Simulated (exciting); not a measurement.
**Electron–core-hole interaction in the Lu L₃ spectrum of LuTlS2**

Aim: the Lu L₃ absorption edge of LuTlS2 with the electron–hole interaction treated explicitly, and what each term of the kernel does.

Method: X-ray absorption, core-level Bethe-Salpeter equation, exchange and statically screened direct term, Tamm-Dancoff, all-electron LAPW+lo LDA, in exciting sodium.

## 1. Set-up

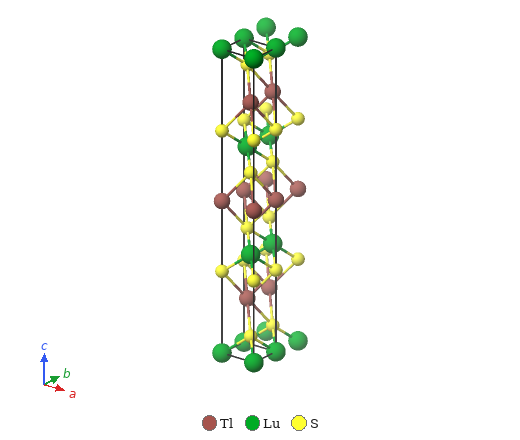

Start, viewed slightly off an axis; thallium brown, lutetium green, sulfur yellow. 1×2×1 cells are drawn. This picture shows the conventional cell, with its axes. Bonds to atoms that aren't drawn are left out. Some periodic images of atoms are drawn too.

As a file:

```xyz
4
Lattice="1.9600 1.1316 7.5016 -1.9600 1.1316 7.5016 0.0000 -2.2632 7.5016" Properties=species:S:1:pos:R:3 pbc="T T T"
Tl    0.0000    0.0000   11.2524
Lu    0.0000    0.0000    0.0000
S     0.0000    0.0000    6.0508
S     0.0000    0.0000   16.4540
```

Differences between curves are given as r.m.s. difference over r.m.s. height.

## 2. Ground state

The species files are the program's own, with muffin-tin radii set in the input.

input.xml reads:

```
<input>
  <title>LuTlS2</title>
  <structure speciespath="." autormt="false" epslat="1.0e-5">
    <crystal>
      <basevect>3.7038000843 2.1383899758 14.1759260680</basevect>
      <basevect>-3.7038000843 2.1383899758 14.1759260680</basevect>
      <basevect>0.0000000000 -4.2767799515 14.1759260680</basevect>
    </crystal>
    <species speciesfile="Tl.xml" rmt="2.300">
      <atom coord="0.5000000000 0.5000000000 0.5000000000"/>
    </species>
    <species speciesfile="Lu.xml" rmt="2.300">
      <atom coord="0.0000000000 0.0000000000 0.0000000000"/>
    </species>
    <species speciesfile="S.xml" rmt="2.300">
      <atom coord="0.2688658400 0.2688658400 0.2688658400"/>
      <atom coord="0.7311341600 0.7311341600 0.7311341600"/>
    </species>
  </structure>
  <groundstate do="fromscratch" xctype="LDA_PW" ngridk="3 3 3" rgkmax="7" gmaxvr="14" nempty="8" swidth="0.001" maxscl="100" epsengy="1e-5"/>
</input>
```

The run is started by

```console
OMP_NUM_THREADS=1 mpirun -n 4 exciting
```

The program printed:

```text
EXCITING SODIUM started
********************************************************************************
* Ground-state run starting from atomic densities                              *
********************************************************************************
+ Starting initialization                                                      +
 Lattice vectors (cartesian) :
      3.7038000843      2.1383899758     14.1759260680
     -3.7038000843      2.1383899758     14.1759260680
      0.0000000000     -4.2767799515     14.1759260680
 Reciprocal lattice vectors (cartesian) :
      0.8482079438      0.4897130846      0.1477430887
     -0.8482079438      0.4897130846      0.1477430887
     -0.0000000000     -0.9794261693      0.1477430887
 Unit cell volume                           :     673.6543788023
 Brillouin zone volume                      :       0.3682158407
 Species :    1 (Tl)
     parameters loaded from                 :    Tl.xml
     name                                   :    thallium
     nuclear charge                         :     -81.00000000
     electronic charge                      :      81.00000000
     atomic mass                            :  372567.96410000
     muffin-tin radius                      :       2.30000000
     # of radial points in muffin-tin       :     600
     atomic positions (lattice) :
       1 :   0.00000000  0.00000000  0.00000000
 Species :    2 (Lu)
     parameters loaded from                 :    Lu.xml
     name                                   :    lutetium
     nuclear charge                         :     -71.00000000
     electronic charge                      :      71.00000000
     atomic mass                            :  318945.32950000
     muffin-tin radius                      :       2.30000000
     # of radial points in muffin-tin       :     600
     atomic positions (lattice) :
       1 :   0.50000000  0.50000000  0.50000000
 Species :    3 (S)
     parameters loaded from                 :    S.xml
     name                                   :    sulphur
     nuclear charge                         :     -16.00000000
     electronic charge                      :      16.00000000
     atomic mass                            :   58452.74216000
     muffin-tin radius                      :       2.30000000
     # of radial points in muffin-tin       :     300
     atomic positions (lattice) :
       1 :   0.76886584  0.76886584  0.76886584
       2 :   0.23113416  0.23113416  0.23113416
 Total number of atoms per unit cell        :       4
 Spin treatment                             :    spin-unpolarised
 Number of Bravais lattice symmetries       :      12
 Number of crystal symmetries               :      12
 k-point grid                               :       3    3    3
 Total number of k-points                   :       6
 k-point set is reduced with crystal symmetries
 R^MT_min * |G+k|_max (rgkmax)              :       7.00000000
 Species with R^MT_min                      :       1 (Tl)
 Maximum |G+k| for APW functions            :       3.04347826
 Maximum |G| for potential and density      :      14.00000000
 G-vector grid sizes                        :      72    72    72
 Total number of G-vectors                  :   31245
 Maximum angular momentum used for
     APW functions                          :       8
     computing H and O matrix elements      :       8
     potential and density                  :       8
     inner part of muffin-tin               :       2
 Total nuclear charge                       :    -184.00000000
 Total electronic charge                    :     184.00000000
 Total core charge                          :     128.00000000
 Total valence charge                       :      56.00000000
 Number of empty states                     :       8
 Total number of valence states             :      37
 Maximum Hamiltonian size                   :     380
 Maximum number of plane-waves              :     335
 Total number of local-orbitals             :      45
 Exchange-correlation type                  :       3
     Perdew-Wang, Phys. Rev. B 45, 13244 (1992)
 Smearing scheme                            :    Gaussian
 Smearing width                             :       0.00100000
 Using multisecant Broyden potential mixing
+ Ending initialization                                                        +
********************************************************************************
* Groundstate module started                                                   *
********************************************************************************
 Output level for this task is set to normal
+ Self-consistent loop started                                                 +
 Density and potential initialised from atomic data
+ SCF iteration number :    1                                                  +
 Total energy                               :    -35625.11416000
 _______________________________________________________________
 Fermi energy                               :         0.19587381
 Kinetic energy                             :     40550.43177067
 Coulomb energy                             :    -75462.48084971
 Exchange energy                            :      -694.76375442
 Correlation energy                         :       -18.30132653
 DOS at Fermi energy (states/Ha/cell)       :         0.00000000
 Electron charges :
     core                                   :       128.00000000
     core leakage                           :         0.00082974
     valence                                :        56.00000000
     interstitial                           :         7.35853863
     charge in muffin-tin spheres :
                  atom     1    Tl          :        78.17411366
                  atom     2    Lu          :        68.09821283
                  atom     3     S          :        15.18456744
                  atom     4     S          :        15.18456744
     total charge in muffin-tins            :       176.64146137
     total charge                           :       184.00000000
 Estimated fundamental gap                  :         0.09419143
        valence-band maximum at    5      0.3333  0.3333  0.3333
     conduction-band minimum at    3      0.3333  0.3333  0.0000
[... further iterations ...]
| Convergence targets achieved. Performing final SCF iteration                 +
 Total energy                               :    -35646.04022085
 _______________________________________________________________
 Fermi energy                               :         0.19903462
 Kinetic energy                             :     40534.20820391
 Coulomb energy                             :    -75467.12373684
 Exchange energy                            :      -694.82740605
 Correlation energy                         :       -18.29728186
 DOS at Fermi energy (states/Ha/cell)       :         0.00000000
 Electron charges :
     core                                   :       128.00000000
     core leakage                           :         0.00081700
     valence                                :        56.00000000
     interstitial                           :         7.75585042
     charge in muffin-tin spheres :
                  atom     1    Tl          :        78.32900094
                  atom     2    Lu          :        68.22678938
                  atom     3     S          :        14.84417963
                  atom     4     S          :        14.84417963
     total charge in muffin-tins            :       176.24414958
     total charge                           :       184.00000000
 Estimated fundamental gap                  :         0.06885627
        valence-band maximum at    5      0.3333  0.3333  0.3333
     conduction-band minimum at    3      0.3333  0.3333  0.0000
+ Self-consistent loop stopped                                                 +
 STATE.OUT is written
********************************************************************************
* Groundstate module stopped                                                   *
********************************************************************************
 Total time spent (seconds)                 :       101.70
- CAUTION! Warnings have been written in file WARNING.OUT !                    -
| EXCITING SODIUM stopped                                                      =
```

Wall time 1.7 min (4 MPI ranks of Intel Xeon at 2.50GHz (Skylake/Cascade Lake), shared host).

The warnings file holds hints only, no warning.

The mesh shows a gap of 1.87 eV. Core levels (Dirac, from the valence top):

```csv
atom,level,energy (eV)
Lu,3s1/2,-2427.2
Lu,3p1/2,-2211.8
Lu,3p3/2,-1973.7
Lu,3d3/2,-1607.1
Lu,3d5/2,-1555.1
Lu,4s1/2,-478.0
Lu,4p1/2,-390.4
Lu,4p3/2,-336.0
Lu,4d3/2,-191.7
Lu,4d5/2,-181.7
```

## 3. A richer basis for the empty states

Each species file gets more local orbitals, built from u and its energy derivative at 0.15 Ha and u at 0.9 Ha.

input.xml is that of step 2.

SPECIES.xml, added lines reads:

```
<lo l="L">  <!-- L = 0, 1, 2, and 3 from Cs on -->
  <wf matchingOrder="0" trialEnergy="0.1500" searchE="false"/>
  <wf matchingOrder="1" trialEnergy="0.1500" searchE="false"/>
  <wf matchingOrder="0" trialEnergy="0.9000" searchE="false"/>
</lo>
```

The run is started by

```console
OMP_NUM_THREADS=1 mpirun -n 4 exciting
```

The program printed:

```text
EXCITING SODIUM started
********************************************************************************
* Ground-state run starting from atomic densities                              *
********************************************************************************
+ Starting initialization                                                      +
[... lattice and species ...]
 Spin treatment                             :    spin-unpolarised
 Number of Bravais lattice symmetries       :      12
[...]
+ Self-consistent loop stopped                                                 +
 STATE.OUT is written
********************************************************************************
* Groundstate module stopped                                                   *
********************************************************************************
 Total time spent (seconds)                 :       122.48
- CAUTION! Warnings have been written in file WARNING.OUT !                    -
| EXCITING SODIUM stopped                                                      =
[key lines of the parts left out:]
Total energy                               :    -35646.04121137
Fermi energy                               :         0.19920908
```

Wall time 2.1 min (4 MPI ranks).

Against the first ground state the total energy moves by -7 meV an atom and the gap by 0.00 eV.

[end of part 1 of 3]

[Banner, clock and machine lines of the logs are left out without a mark of their own.]

[Logs are printed without paths, hosts, clocks, repeated set-up lines and the standing remarks that a program may print on its own settings, such as how far it seeks lower states.]

[Hosts, paths, dates, database ids (printed as entryN), source tags and the programs' standing remarks are cut or masked in the printed files.]
